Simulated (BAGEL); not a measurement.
# ROHF/def2-SVPD (density fitting with qzvpp-jkfit) run of GeSiH4F (SMILES F[SiH][GeH3])

Aim: the vertical doublet–quartet gap of GeSiH4F at ROHF/def2-SVPD (density fitting with qzvpp-jkfit), from 2 runs. 

Program for the calculation: BAGEL 1.2.2.

2 further runs of the same task are left out: 1 that didn't finish, 1 set aside as unsound or not needed.

## 1. The molecule

GeSiH4F: 7 atoms, total charge 0, spin state doublet. As SMILES, `F[SiH][GeH3]`. The shape is that of a PBE0-D4/def2-TZVP optimisation.

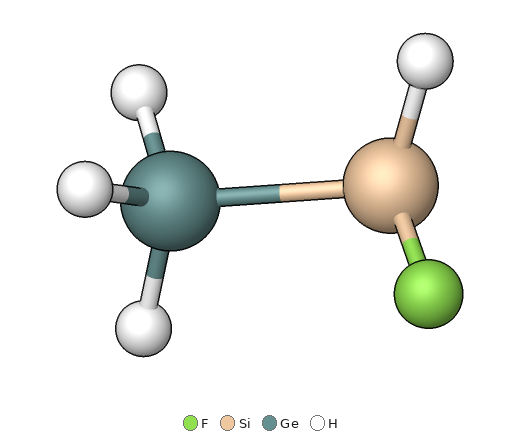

Viewed from a chosen angle; fluorine green, silicon light orange, germanium teal, hydrogen white.

## 2. A single-point energy at ROHF/def2-SVPD (density fitting with qzvpp-jkfit)

job.json reads:

```json
{ "bagel": [

{
  "title": "molecule",
  "basis": "def2-svpd.json",
  "df_basis": "qzvpp-jkfit",
  "angstrom": true,
  "geometry": [
    { "atom": "F", "xyz": [      -0.828200,      -1.797600,       1.409500 ] },
    { "atom": "Si", "xyz": [      -0.880400,      -1.140500,      -0.059400 ] },
    { "atom": "Ge", "xyz": [       0.333800,       0.913400,      -0.081600 ] },
    { "atom": "H", "xyz": [      -0.325400,      -2.158700,      -1.001700 ] },
    { "atom": "H", "xyz": [       0.289700,       1.465200,      -1.516000 ] },
    { "atom": "H", "xyz": [      -0.331000,       1.924700,       0.863100 ] },
    { "atom": "H", "xyz": [       1.802700,       0.725500,       0.340400 ] }
  ]
},

{ "title": "rohf", "nopen": 1 },

{ "title": "print", "file": "orbitals.molden", "orbitals": true }

]}
```

The basis set def2-SVPD is read from a file made from the Basis Set Exchange's data (not shown).

Launch:

```console
$ BAGEL_NUM_THREADS=1 BAGEL job.json > job.out
```

What it wrote:

```text
* using 1 threads per process

  ===============================================================
  ===============================================================

  *** Geometry ***

  { "atom" : "F", "xyz" : [     -1.565071,     -3.396972,      2.663569 ] },
  { "atom" : "Si", "xyz" : [     -1.663715,     -2.155233,     -0.112250 ] },
  { "atom" : "Ge", "xyz" : [      0.630791,      1.726076,     -0.154202 ] },
  { "atom" : "H", "xyz" : [     -0.614917,     -4.079352,     -1.892939 ] },
  { "atom" : "H", "xyz" : [      0.547454,      2.768827,     -2.864825 ] },
  { "atom" : "H", "xyz" : [     -0.625499,      3.637156,      1.631023 ] },
  { "atom" : "H", "xyz" : [      3.406609,      1.370996,      0.643263 ] },

  Number of auxiliary basis functions:      543

  Since a DF basis is specified, we compute 2- and 3-index integrals:
    o Being stored without compression. Storage requirement is 0.059 GB

  Number of basis functions:      117
  Number of electrons      :       59

    * METHOD: MOLECULE                             2.08

  *** Open-shell HF ***

  === Nuclear Repulsion ===
   243.4029952314

      * DIIS with orbital gradients will be used.

  === ROHF iteration (def2-svpd.json) ===
      0      -2465.39816218          0.03278265           1.03
      1      -2465.53111131          0.02628317           1.73
      2      -2465.59835511          0.01593879           1.44
      3      -2465.64833783          0.00139728           1.10
      4      -2465.64933308          0.00045395           1.53
      5      -2465.64957578          0.00016527           1.31
      6      -2465.64964051          0.00004117           1.33
      7      -2465.64966936          0.00001663           0.99
      8      -2465.64967340          0.00000715           1.17
      9      -2465.64967404          0.00000233           1.36
     10      -2465.64967436          0.00000092           1.54
     11      -2465.64967448          0.00000043           1.53
     12      -2465.64967452          0.00000019           1.45
     13      -2465.64967453          0.00000007           1.07
     14      -2465.64967454          0.00000002           1.51
     15      -2465.64967454          0.00000001           1.43
    * SCF iteration converged.

    * S^2 (ROHF) is 0.7500

    * Permanent dipole moment:
           (   -0.049481,    -0.290132,     0.483278) a.u.

    * METHOD: ROHF                                23.76

    * METHOD: PRINT                                0.04

  ===============================================================
```

It took 27 s on 1 thread of Intel Xeon at 2.50GHz (Skylake/Cascade Lake), shared host.

## 3. The quartet

hf.json reads:

```json
{ "bagel" : [

{
  "title" : "molecule",
  "basis" : "def2-svpd.json",
  "df_basis" : "qzvpp-jkfit",
  "angstrom" : true,
  "geometry" : [
    { "atom" : "F", "xyz" : [   -0.828200,   -1.797600,    1.409500 ] },
    { "atom" : "Si", "xyz" : [   -0.880400,   -1.140500,   -0.059400 ] },
    { "atom" : "Ge", "xyz" : [    0.333800,    0.913400,   -0.081600 ] },
    { "atom" : "H", "xyz" : [   -0.325400,   -2.158700,   -1.001700 ] },
    { "atom" : "H", "xyz" : [    0.289700,    1.465200,   -1.516000 ] },
    { "atom" : "H", "xyz" : [   -0.331000,    1.924700,    0.863100 ] },
    { "atom" : "H", "xyz" : [    1.802700,    0.725500,    0.340400 ] }
  ]
},
{ "title" : "rohf", "nopen" : 3 },
{ "title" : "print", "file" : "orbitals.molden", "orbitals" : true }

]}
```

The basis set def2-SVPD is read from a file made from the Basis Set Exchange's data (not shown).

Launch:

```console
$ BAGEL_NUM_THREADS=1 BAGEL hf.json > hf.out
```

What it wrote:

```text
* using 1 threads per process

  ===============================================================
  ===============================================================

  *** Geometry ***

  { "atom" : "F", "xyz" : [     -1.565071,     -3.396972,      2.663569 ] },
  { "atom" : "Si", "xyz" : [     -1.663715,     -2.155233,     -0.112250 ] },
  { "atom" : "Ge", "xyz" : [      0.630791,      1.726076,     -0.154202 ] },
  { "atom" : "H", "xyz" : [     -0.614917,     -4.079352,     -1.892939 ] },
  { "atom" : "H", "xyz" : [      0.547454,      2.768827,     -2.864825 ] },
  { "atom" : "H", "xyz" : [     -0.625499,      3.637156,      1.631023 ] },
  { "atom" : "H", "xyz" : [      3.406609,      1.370996,      0.643263 ] },

  Number of auxiliary basis functions:      543

  Since a DF basis is specified, we compute 2- and 3-index integrals:
    o Being stored without compression. Storage requirement is 0.059 GB

  Number of basis functions:      117
  Number of electrons      :       59

    * METHOD: MOLECULE                             2.47

  *** Open-shell HF ***

  === Nuclear Repulsion ===
   243.4029952314

      * DIIS with orbital gradients will be used.

  === ROHF iteration (def2-svpd.json) ===
      0      -2465.11603113          0.03331716           1.47
      1      -2465.22517265          0.03231759           1.51
      2      -2465.32017735          0.02105377           1.22
      3      -2465.41584965          0.00235790           1.23
      4      -2465.42067156          0.00131958           1.39
      5      -2465.42312690          0.00065162           1.14
      6      -2465.42400875          0.00031049           1.31
      7      -2465.42427647          0.00018824           1.11
      8      -2465.42437565          0.00013375           1.36
      9      -2465.42443455          0.00008881           1.43
     10      -2465.42446537          0.00005605           1.48
     11      -2465.42447615          0.00002769           1.15
     12      -2465.42447767          0.00001417           1.26
     13      -2465.42447726          0.00000782           1.20
     14      -2465.42447710          0.00000463           1.04
     15      -2465.42447713          0.00000289           1.35
     16      -2465.42447724          0.00000194           1.03
     17      -2465.42447732          0.00000146           0.84
     18      -2465.42447735          0.00000107           1.12
     19      -2465.42447740          0.00000081           1.26
     20      -2465.42447742          0.00000054           1.18
     21      -2465.42447743          0.00000032           1.04
     22      -2465.42447741          0.00000019           1.24
     23      -2465.42447741          0.00000011           1.24
     24      -2465.42447740          0.00000007           0.92
     25      -2465.42447740          0.00000005           1.33
     26      -2465.42447740          0.00000003           1.09
     27      -2465.42447740          0.00000002           1.09
     28      -2465.42447740          0.00000002           1.49
     29      -2465.42447741          0.00000001           1.42
     30      -2465.42447741          0.00000001           1.06
    * SCF iteration converged.

    * S^2 (ROHF) is 3.7500

    * Permanent dipole moment:
           (   -0.508576,    -0.766257,     0.456249) a.u.

    * METHOD: ROHF                                40.51

    * METHOD: PRINT                                0.06

  ===============================================================
```

It took 44 s on 1 thread of Intel Xeon at 2.50GHz (Skylake/Cascade Lake), shared host.

## 4. What came out

Level: ROHF/def2-SVPD (density fitting with qzvpp-jkfit).

| quantity | value |
| --- | --- |
| doublet: total energy | -2465.64967 Eh |
| doublet: dipole moment | 1.44 D |
| doublet: ⟨S²⟩ | 0.750 |
| quartet: total energy | -2465.42448 Eh |
| quartet: dipole moment | 2.61 D |
| quartet: ⟨S²⟩ | 3.750 |
| vertical energy of the quartet above the doublet | 6.128 eV |

At this shape the quartet lies 6.13 eV (141 kcal/mol) above the doublet.
